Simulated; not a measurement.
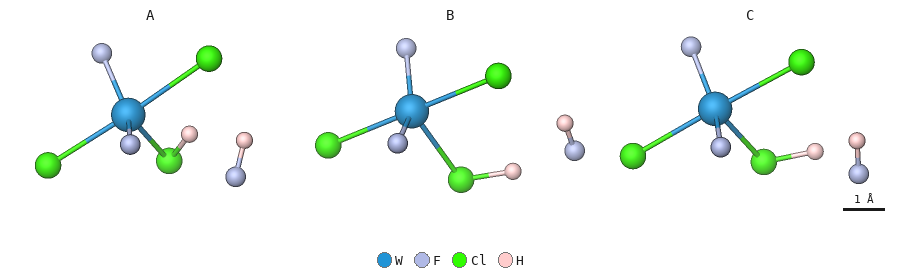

3 geometries from one relaxation of WH₂Cl₃F₃, in shuffled order. Style: ball-and-stick. Shown at a tilt.

The run was meant to prepare an end point of a later path (reaction) calculation, from a guessed geometry; whether the relaxed structure still is that end point isn't judged here.

All numbers below come from RHF/def2-SVP. Set-up: no spin polarisation; force threshold 0.03 eV/Å; at most 50 steps.

Put them in the order of the run, from the start to the converged end.

A, C, B. They are steps 0, 7, 20, at +1.820 eV, +0.187 eV relative to the last. The energy falls by 1.820 eV in 19 accepted moves (20 points after the start). The largest force component goes from 1.6 to 0.0043 eV/Å. The line search rejected the trial step at point 15 of the run, counted from 0. The atom that moves furthest after the best rigid fit is an F atom (1.41 Å). Largest moves by element: F 1.41 Å, H 1.08 Å, Cl 0.88 Å, W 0.44 Å. Near-neighbour distances that change, for instance: H–W 1.780 → 3.076 Å, F–W 3.054 → 4.122 Å, H–W 2.937 → 3.745 Å, Cl–H 1.393 → 1.311 Å. Among the angles between lasting bonds that change: W–Cl–H 44.5° → 103.7°, F–W–Cl 122.7° → 107.6°, Cl–W–F 99.6° → 107.6°. Cost: 51 s on 4 threads of Arm Neoverse V1, with other jobs on the host, peak memory 0.42 GiB.

Limits of the set-up: Hartree-Fock leaves out electron correlation.
